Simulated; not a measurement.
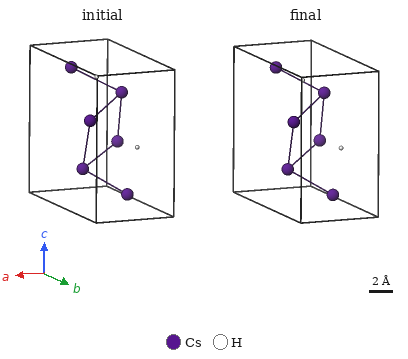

The structure of a crystal of Cs₃H (built on the BiF3 (D0_3)_225 type) (coarse preliminary run) before (left) and after (right) a relaxation, at one scale.

Style: ball-and-stick. Shown: the cell of the calculation, reduced to other axes, from a free direction. Lengths and directions refer to the drawn axes.

Method: DFT PBE, scalar-relativistic, plane waves, PAW. Settings: plane-wave cutoff 420 eV; k-point mesh 6 × 6 × 6; occupations gaussian; smearing width 0.1 eV; no spin polarisation; cell and atoms relaxed; force threshold 0.015 eV/Å; at most 120 steps.

Summarise the run.

The run was cut off at its time limit before the relaxation converged, so the last structure is only a point on the way. After 2 geometry steps the energy has fallen by 0.182 eV per cell of the calculation. The largest force component goes from 0.15 to 0.2 eV/Å. The pressure goes from 0.05 to 0.01 GPa. The largest move relative to the cell is that of an H atom, 0.28 Å roughly along [−3 −1 −2]. Largest moves by element: H 0.28 Å, Cs 0.21 Å. The drawn cell changes as follows: a 7.451 → 7.422 Å (−0.4 %), b 7.543 → 7.628 Å (+1.1 %), c 13.146 → 13.028 Å (−0.9 %), β 90.4° → 90.3°, γ 119.5° → 119.2°; the volume changes by +0.3 %. Among the contacts that change: Cs–Cs 4.242 → 4.480 Å, Cs–Cs 4.903 → 5.093 Å, Cs–Cs 4.468 → 4.650 Å, Cs–Cs 4.971 → 4.812 Å. Bond angles that change, for instance: Cs–Cs–Cs 113.9° → 109.4°, Cs–Cs–Cs 115.8° → 112.1°, Cs–Cs–Cs 106.0° → 109.7°. The space group stays P1 (No. 1).

The PBE cell relaxation behind this (8 atoms in its input) was stopped at its time limit after 18 min of wall time on one thread of Arm Neoverse V1, with a peak memory of 1.9 GiB. Command: `dft run input.yaml --threads 1 --pin off --max-ram 2560MiB --backend cpu --events-out ev --progress --plain --runs-dir out`. The host was shared, and the program was a development build.
